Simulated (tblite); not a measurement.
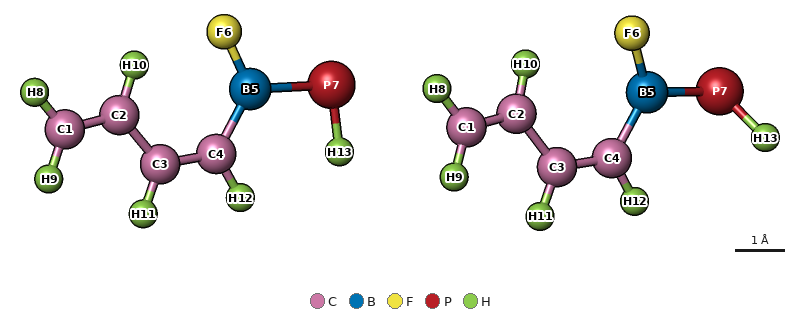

Two geometries of C4H6BFP (multiplicity 2), drawn at one scale. One is the start of a relaxation, the other its converged end. The picture is a ball-and-stick view, seen at a tilt.

These are results of GFN2-xTB geometry optimisation, gas phase in tblite, not measurements. 

### Which one is relaxed?

The left one is the relaxed one. The energy falls by 0.586 eV in 73 geometry steps. The atom that moves furthest after the best rigid fit is H13 (0.67 Å). By element the largest moves are H 0.67 Å, P 0.40 Å, F 0.39 Å, C 0.14 Å, B 0.10 Å. Some distances before and after: B5–F6 1.455 → 1.337 Å, C2–C3 1.494 → 1.438 Å, C4–B5 1.563 → 1.542 Å, C3–C4 1.334 → 1.353 Å. Among the angles between lasting bonds that change: B5–P7–H13 109.0° → 95.8°, C3–C2–H10 121.0° → 117.5°, C4–B5–P7 119.5° → 122.6°. Groups turn about B5–P7 by about 55°. Cost: 0.41 s on 1 thread of Arm Neoverse V1, on a shared host.
